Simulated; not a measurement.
## ScTiN2: geometry relaxation (part 1 of 2)

System: ScTiN2 (P6/mmm, 4 atoms in the cell).
Method: DFT PBE, scalar-relativistic, plane waves, PAW, spin-polarised.

The structure was made by a generator, so it may or may not be a known phase. Figures and captions count atoms from 1; the log counts them from 0 in places.

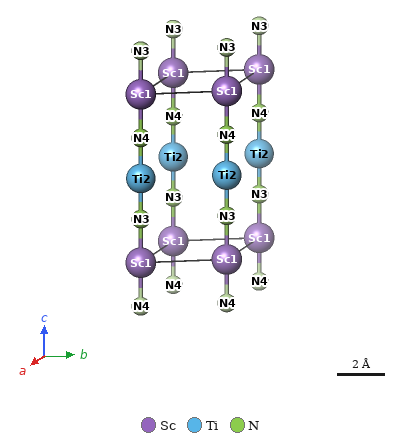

Figure 1. The starting structure (ball-and-stick view of the cell of the calculation, seen slightly off an axis; neighbours outside the cell are drawn fainter; atoms are numbered from 1 in the order of the input). An atom can appear more than once, as a periodic image. Near neighbours in the periodic cell (some may lie outside the picture): Sc has 2 N at 1.96 Å; Ti has 2 N at 1.82 Å; N has 1 Sc at 1.96 Å and 1 Ti at 1.82 Å.

### Input file
```yaml
crystal:
  lattice:
    - [3.7551415394, 0.0, 0.0]
    - [-1.8775707697, 3.2520479679, 0.0]
    - [0.0, 0.0, 7.5560745066]
  atoms:
    - { symbol: Sc, position: [0.0, 0.0, 0.0] }
    - { symbol: Ti, position: [0.0, 0.0, 0.5], spin: -0.21 }
    - { symbol: "N", position: [0.0, 0.0, 0.258865244] }
    - { symbol: "N", position: [0.0, 0.0, 0.741134756] }
basis:
  ecutwfc: 420
kpoints:
  mp_grid: { grid: [12, 12, 6] }
hamiltonian:
  xc: pbe
scf:
  occupations: { method: gaussian, width: 0.1 }
output:
  forces: true
  stress: true
  eigenvalues: true
  populations: true
  write_density: true
  write_potential: true
  elf: true
  volumetric_format: npy
magnetization:
  spin_polarized: true
relax:
  adjacent_minimum: "off"
  f_tol: 0.01
  max_steps: 80
  cell: { stress_tol: 0.05 }
```

Hardware: 1 thread of Arm Neoverse V1, 24 GiB of memory available, shared host.

Launch command:
```bash
dft run input.yaml --threads 1 --pin off --max-ram 2560MiB --backend cpu --events-out ev --progress --plain --runs-dir out
```

### What the program printed
```
Engine: dft, aarch64-unknown-linux-gnu
Pseudopotentials: kind: paw
Pseudopotential: Sc, paw, valence charge 11, recommended cutoff 420 eV (normal), Sc.paw
Pseudopotential: Ti, paw, valence charge 12, recommended cutoff 420 eV (normal), Ti.paw
Pseudopotential: N, paw, valence charge 5, recommended cutoff 420 eV (normal), N.paw
Functional definition: PBE
  parameter kappa = 0.804
  parameter beta = 0.06672455060314922
  exchange = pbe_x(kappa = kappa, mu = beta*pi^2/3)
  correlation = pbe_c(beta = beta)
Crystal: 4 atoms, lattice volume = 92.274 Å³
Basis set: ecut = 420 eV, 1789 PW (Γ), exchange–correlation on 54×54×108 points (8 copies of the dense FFT grid, shifted against one another)
Bands: 21, of which v1, the nominal top of the filled ones, is band 17 counted from 1 (16 counted from 0)
Symmetry: 24 space group operations
Space group: P6/mmm (ITA 191), of the structure as read, at distance tolerance 4.5e-5 Å
Magnetic group: BNS 191.233 (UNI 1463), of the structure as read, at distance tolerance 4.5e-5 Å
k-points: 76 of 864
Non-local potential: Sc, projectors of the file, l = 0: 3, l = 1: 2, l = 2: 3, l = 3: 1
Non-local potential: Ti, projectors of the file, l = 0: 3, l = 1: 2, l = 2: 3, l = 3: 1
Non-local potential: N, projectors of the file, l = 0: 2, l = 1: 2, l = 2: 1
PAW form: soft (Blöchl's): semilocal exchange-correlation on the pseudo side does not see the compensation charge
PAW one-centre angular grid: Sc, 590 points (default); XC on 64 Gauss nodes
PAW one-centre angular grid: Ti, 590 points (default); XC on 64 Gauss nodes
PAW one-centre angular grid: N, 110 points (default); XC on 64 Gauss nodes
Initial density: superposition of atomic densities (chi_scale 0.1, normalization cell, long waves kept (reshape's long-wave potential 0.13 eV rms))
Starting moments: Σ|m| = 0.21 μB on 1 of 4 sites
Initial wavefunctions: pseudopotential atomic-orbital guess
Functional: x = pbe(κ = 0.804, μ = 0.2195149727645171), c = pbe(β = 0.06672455060314922)
SCF iter   1: F=—  HF=-5404.052541 eV  |F-HF|=—  |Δ(HF+E_count)|=         —  Δρ=4.85e-2 (↑4.85e-2 ↓4.80e-2)  dr2=1.48e1  dr2_m=2.55e-3  M=-0.190 μB ∫|m|=0.223 μB  β_m=0.30  ethr=3.10e-3  ⟨swp⟩=4.0  Hψ=13125  notcnv=0
Mixer restart at iter 1: flushing history
preconditioner: auto → Kerker (q_TF=auto, 2.299 Å⁻¹)  [metal: Δε(μ)=0.018 eV  Ē_g=6.352 eV  σ=0.100 eV  W_gap=0.10  n_scr=22 (ndim 8)  ℏωp=15.9 eV  f_vac=0.000  D(μ)=2.77/eV (n_scr^D=22)]
spin=Collinear: Kerker preconditioning applied to the charge; magnetization (m = ρ↑ − ρ↓) channel mixes plain (no charge-response kernel on spin).
SCF iter   2: F=—  HF=-5401.391340 eV  |F-HF|=—  |Δ(HF+E_count)|=    2.66e0  Δρ=2.72e-2 (↑2.72e-2 ↓2.62e-2)  dr2=4.08e0  dr2_m=1.18e-3  M=-0.175 μB ∫|m|=0.221 μB  β_m=0.40  ethr=3.10e-3  ⟨swp⟩=2.3  Hψ=6417  notcnv=0  defer=16
SCF iter   3: F=—  HF=-5400.805958 eV  |F-HF|=—  |Δ(HF+E_count)|=   5.85e-1  Δρ=1.38e-2 (↑1.38e-2 ↓1.33e-2)  dr2=8.73e-1  dr2_m=3.24e-4  M=-0.196 μB ∫|m|=0.240 μB  β_m=0.57  ethr=3.10e-3  ⟨swp⟩=3.1  Hψ=6657  notcnv=0  defer=17
SCF iter   4: F=—  HF=-5400.894690 eV  |F-HF|=—  |Δ(HF+E_count)|=   8.87e-2  Δρ=6.10e-3 (↑6.01e-3 ↓6.10e-3)  dr2=7.70e-2  dr2_m=8.80e-5  M=-0.212 μB ∫|m|=0.252 μB  β_m=0.63  ethr=2.65e-3  ⟨swp⟩=3.0  Hψ=6326  notcnv=0  defer=21
SCF iter   5: F=—  HF=-5400.888682 eV  |F-HF|=—  |Δ(HF+E_count)|=         —  Δρ=2.77e-3 (↑2.77e-3 ↓2.71e-3)  dr2=7.67e-2  dr2_m=3.54e-4  M=-0.256 μB ∫|m|=0.293 μB  β_m=0.63  ethr=2.33e-4  ⟨swp⟩=2.2  Hψ=5523  notcnv=0  defer=20
Mixer restart at iter 5: flushing history
SCF iter   6: F=—  HF=-5400.885792 eV  |F-HF|=—  |Δ(HF+E_count)|=   2.89e-3  Δρ=3.31e-3 (↑3.18e-3 ↓3.31e-3)  dr2=3.74e-2  dr2_m=8.33e-5  M=-0.254 μB ∫|m|=0.298 μB  β_m=0.55  ethr=2.33e-4  ⟨swp⟩=2.0  Hψ=4233  notcnv=0  defer=20
SCF iter   7: F=—  HF=-5400.883674 eV  |F-HF|=—  |Δ(HF+E_count)|=   2.12e-3  Δρ=1.93e-3 (↑1.93e-3 ↓1.56e-3)  dr2=2.28e-2  dr2_m=3.27e-4  M=-0.285 μB ∫|m|=0.326 μB  β_m=0.54  ethr=1.13e-4  ⟨swp⟩=2.0  Hψ=4499  notcnv=0  defer=19
SCF iter   8: F=—  HF=-5400.883701 eV  |F-HF|=—  |Δ(HF+E_count)|=   2.74e-5  Δρ=1.07e-3 (↑9.07e-4 ↓1.07e-3)  dr2=6.53e-3  dr2_m=3.02e-4  M=-0.310 μB ∫|m|=0.357 μB  β_m=0.53  ethr=6.92e-5  ⟨swp⟩=1.9  Hψ=3640  notcnv=0  defer=19
SCF iter   9: F=—  HF=-5400.883842 eV  |F-HF|=—  |Δ(HF+E_count)|=   1.40e-4  Δρ=5.58e-4 (↑5.58e-4 ↓5.42e-4)  dr2=3.21e-4  dr2_m=2.13e-4  M=-0.335 μB ∫|m|=0.389 μB  β_m=0.60  ethr=1.98e-5  ⟨swp⟩=1.8  Hψ=3604  notcnv=0  defer=19
SCF iter  10: F=—  HF=-5400.884363 eV  |F-HF|=—  |Δ(HF+E_count)|=   5.21e-4  Δρ=3.49e-4 (↑2.70e-4 ↓3.49e-4)  dr2=2.78e-5  dr2_m=7.63e-5  M=-0.376 μB ∫|m|=0.446 μB  β_m=0.81  ethr=9.72e-7  ⟨swp⟩=2.1  Hψ=5726  notcnv=0  defer=19
SCF iter  11: F=—  HF=-5400.884463 eV  |F-HF|=—  |Δ(HF+E_count)|=   9.97e-5  Δρ=1.90e-4 (↑1.87e-4 ↓1.90e-4)  dr2=1.97e-5  dr2_m=2.68e-5  M=-0.409 μB ∫|m|=0.497 μB  β_m=0.90  ethr=8.41e-8  ⟨swp⟩=2.9  Hψ=6083  notcnv=0  defer=19
SCF iter  12: F=—  HF=-5400.884536 eV  |F-HF|=—  |Δ(HF+E_count)|=   7.39e-5  Δρ=1.18e-4 (↑1.00e-4 ↓1.18e-4)  dr2=1.97e-5  dr2_m=8.27e-6  M=-0.435 μB ∫|m|=0.547 μB  β_m=0.95  ethr=5.96e-8  ⟨swp⟩=3.0  Hψ=6304  notcnv=0  defer=19
SCF iter  13: F=—  HF=-5400.884553 eV  |F-HF|=—  |Δ(HF+E_count)|=   1.60e-5  Δρ=9.69e-5 (↑9.34e-5 ↓9.69e-5)  dr2=3.07e-6  dr2_m=7.39e-6  M=-0.429 μB ∫|m|=0.549 μB  β_m=0.98  ethr=5.96e-8  ⟨swp⟩=2.0  Hψ=4300  notcnv=0  defer=19
SCF iter  14: F=—  HF=-5400.884571 eV  |F-HF|=—  |Δ(HF+E_count)|=   1.84e-5  Δρ=1.02e-4 (↑8.74e-5 ↓1.02e-4)  dr2=2.10e-6  dr2_m=7.45e-6  M=-0.425 μB ∫|m|=0.561 μB  β_m=0.99  ethr=9.29e-9  ⟨swp⟩=2.7  Hψ=6191  notcnv=0  defer=19
SCF iter  15: F=—  HF=-5400.884588 eV  |F-HF|=—  |Δ(HF+E_count)|=   1.70e-5  Δρ=1.11e-4 (↑7.67e-5 ↓1.11e-4)  dr2=2.14e-6  dr2_m=7.32e-6  M=-0.418 μB ∫|m|=0.568 μB  β_m=0.55  ethr=6.38e-9  ⟨swp⟩=2.5  Hψ=5305  notcnv=0  defer=19
SCF iter  16: F=—  HF=-5400.884613 eV  |F-HF|=—  |Δ(HF+E_count)|=   2.54e-5  Δρ=8.95e-5 (↑8.46e-5 ↓8.95e-5)  dr2=4.10e-7  dr2_m=6.32e-6  M=-0.406 μB ∫|m|=0.579 μB  β_m=1.00  ethr=6.38e-9  ⟨swp⟩=3.0  Hψ=5868  notcnv=0  defer=19
SCF iter  17: F=—  HF=-5400.884631 eV  |F-HF|=—  |Δ(HF+E_count)|=   1.76e-5  Δρ=1.01e-4 (↑6.47e-5 ↓1.01e-4)  dr2=2.17e-6  dr2_m=5.67e-6  M=-0.399 μB ∫|m|=0.589 μB  β_m=0.05  ethr=1.24e-9  ⟨swp⟩=3.1  Hψ=6991  notcnv=0  defer=19
SCF iter  18: F=—  HF=-5400.884646 eV  |F-HF|=—  |Δ(HF+E_count)|=   1.55e-5  Δρ=8.20e-5 (↑6.59e-5 ↓8.20e-5)  dr2=3.86e-7  dr2_m=4.53e-6  M=-0.392 μB ∫|m|=0.599 μB  β_m=0.06  ethr=1.24e-9  ⟨swp⟩=3.0  Hψ=6833  notcnv=0  defer=19
SCF iter  19: F=—  HF=-5400.884661 eV  |F-HF|=—  |Δ(HF+E_count)|=   1.42e-5  Δρ=6.82e-5 (↑6.82e-5 ↓5.64e-5)  dr2=1.48e-6  dr2_m=3.00e-6  M=-0.382 μB ∫|m|=0.606 μB  β_m=0.10  ethr=1.17e-9  ⟨swp⟩=3.0  Hψ=6807  notcnv=0  defer=19
SCF iter  20: F=—  HF=-5400.884682 eV  |F-HF|=—  |Δ(HF+E_count)|=   2.14e-5  Δρ=6.96e-5 (↑3.25e-5 ↓6.96e-5)  dr2=6.50e-6  dr2_m=6.20e-7  M=-0.367 μB ∫|m|=0.634 μB  β_m=0.26  ethr=1.17e-9  ⟨swp⟩=3.2  Hψ=7201  notcnv=0  defer=19
SCF iter  21: F=—  HF=-5400.884664 eV  |F-HF|=—  |Δ(HF+E_count)|=   1.80e-5  Δρ=1.83e-4 (↑1.83e-4 ↓9.40e-5)  dr2=5.69e-5  dr2_m=2.25e-6  M=-0.338 μB ∫|m|=0.672 μB  β_m=0.27  ethr=1.17e-9  ⟨swp⟩=4.0  Hψ=8003  notcnv=0  defer=19  recentre
SCF iter  22: F=-5400.884662 eV  HF=-5400.884686 eV  |F-HF|=2.39e-5  |Δ(HF+E_count)|=   2.23e-5  Δρ=1.06e-4 (↑9.75e-5 ↓1.06e-4)  dr2=3.40e-5  dr2_m=3.05e-7  M=-0.355 μB ∫|m|=0.646 μB  β_m=0.35  ethr=1.17e-9  ⟨swp⟩=3.4  Hψ=7340  notcnv=0  defer=17
SCF iter  23: F=-5400.884623 eV  HF=-5400.884658 eV  |F-HF|=3.54e-5  |Δ(HF+E_count)|=   2.84e-5  Δρ=1.89e-4 (↑1.89e-4 ↓8.45e-5)  dr2=5.60e-5  dr2_m=2.89e-6  M=-0.336 μB ∫|m|=0.676 μB  β_m=0.36  ethr=1.17e-9  ⟨swp⟩=3.6  Hψ=7461  notcnv=0  defer=17  recentre
SCF iter  24: F=-5400.884684 eV  HF=-5400.884682 eV  |F-HF|=1.71e-6  |Δ(HF+E_count)|=   2.44e-5  Δρ=2.81e-5 (↑2.81e-5 ↓2.58e-5)  dr2=1.58e-6  dr2_m=8.36e-8  M=-0.362 μB ∫|m|=0.644 μB  β_m=0.54  ethr=1.17e-9  ⟨swp⟩=3.9  Hψ=7605  notcnv=0  defer=17
SCF iter  25: F=-5400.884683 eV  HF=-5400.884684 eV  |F-HF|=6.20e-7  |Δ(HF+E_count)|=   1.81e-6  Δρ=2.31e-5 (↑2.31e-5 ↓1.37e-5)  dr2=1.38e-6  dr2_m=3.13e-8  M=-0.358 μB ∫|m|=0.646 μB  β_m=0.57  ethr=1.17e-9  ⟨swp⟩=2.4  Hψ=5912  notcnv=0  defer=17
SCF iter  26: F=-5400.884685 eV  HF=-5400.884685 eV  |F-HF|=1.38e-8  |Δ(HF+E_count)|=   4.20e-7  Δρ=8.84e-6 (↑8.84e-6 ↓3.66e-6)  dr2=9.51e-8  dr2_m=1.71e-8  M=-0.359 μB ∫|m|=0.644 μB  β_m=0.79  ethr=1.17e-9  ⟨swp⟩=2.0  Hψ=4551  notcnv=0  defer=17
SCF iter  27: F=-5400.884685 eV  HF=-5400.884685 eV  |F-HF|=2.31e-8  |Δ(HF+E_count)|=   1.76e-7  Δρ=3.73e-6 (↑3.73e-6 ↓2.94e-6)  dr2=1.27e-8  dr2_m=7.52e-9  M=-0.359 μB ∫|m|=0.642 μB  β_m=0.89  ethr=2.88e-10  ⟨swp⟩=2.3  Hψ=5396  notcnv=0  defer=17
SCF iter  28: F=-5400.884685 eV  HF=-5400.884685 eV  |F-HF|=9.33e-9  |Δ(HF+E_count)|=   8.04e-8  Δρ=2.68e-6 (↑2.49e-6 ↓2.68e-6)  dr2=8.16e-9  dr2_m=4.37e-9  M=-0.359 μB ∫|m|=0.641 μB  β_m=0.95  ethr=3.86e-11  ⟨swp⟩=2.3  Hψ=5971  notcnv=0  defer=17
SCF iter  29: F=-5400.884685 eV  HF=-5400.884685 eV  |F-HF|=3.10e-9  |Δ(HF+E_count)|=   5.66e-8  Δρ=1.82e-6 (↑1.82e-6 ↓1.27e-6)  dr2=1.87e-9  dr2_m=1.66e-9  M=-0.359 μB ∫|m|=0.641 μB  β_m=0.97  ethr=2.47e-11  ⟨swp⟩=2.5  Hψ=5886  notcnv=0  defer=17
SCF iter  30: F=-5400.884685 eV  HF=-5400.884685 eV  |F-HF|=3.09e-9  |Δ(HF+E_count)|=   1.92e-8  Δρ=9.49e-7 (↑5.89e-7 ↓9.49e-7)  dr2=3.97e-9  dr2_m=2.48e-10  M=-0.358 μB ∫|m|=0.640 μB  β_m=0.99  ethr=5.68e-12  ⟨swp⟩=4.9  Hψ=17156  notcnv=0
SCF iter  31: F=-5400.884685 eV  HF=-5400.884685 eV  |F-HF|=3.68e-10  |Δ(HF+E_count)|=  5.70e-10  Δρ=2.92e-7 (↑2.92e-7 ↓2.71e-7)  dr2=4.82e-10  dr2_m=2.65e-11  M=-0.358 μB ∫|m|=0.640 μB  ethr=5.68e-12  ⟨swp⟩=6.0  Hψ=13970  notcnv=0
at 1 of the mixer's solves, the last at iteration 21, it left a direction of its history that read negative out of its fit and stepped the other way along it
the search or the solves at the SCF's close seem to have found levels that the self-consistency loop had missed (the run counts 2). By its estimate they hold under 1e-12 electrons; where the run keeps them, the occupations were computed again with them
SCF 1 converged in 31 iterations: F = -5400.884685 eV  dr2 = 4.82e-10
  greatest PAW one-centre occupation: 0.999 electrons in one spin orbital (limit 2), on the Ti atom at site 1 (counted from 0), in its partial waves of l = 0
relax step   1: F+E_penalty+E_count = -5400.88468486 eV  Δ(F+E_penalty+E_count) = +0.000e0 eV  max|allowed force component| = 8.810e-5 eV/Å  Δτ_max = 0.0000 Å  P = +0.011 GPa  Ω = 92.274 Å³  (31 SCF iters, dr2 threshold 1.00e-7 eV, accepted)
Initial density: handed on by an earlier stage of this run
Starting moments: Σ|m| = 0.21 μB on 1 of 4 sites; this step starts from the density that it was given
Initial wavefunctions: pseudopotential atomic-orbital guess (no wavefunctions were taken with the density)
iter 1 solved again at ethr=1.35e-8 eV; its pass at ethr=3.10e-3 eV (dr2=4.45e-6 eV) is discarded
```
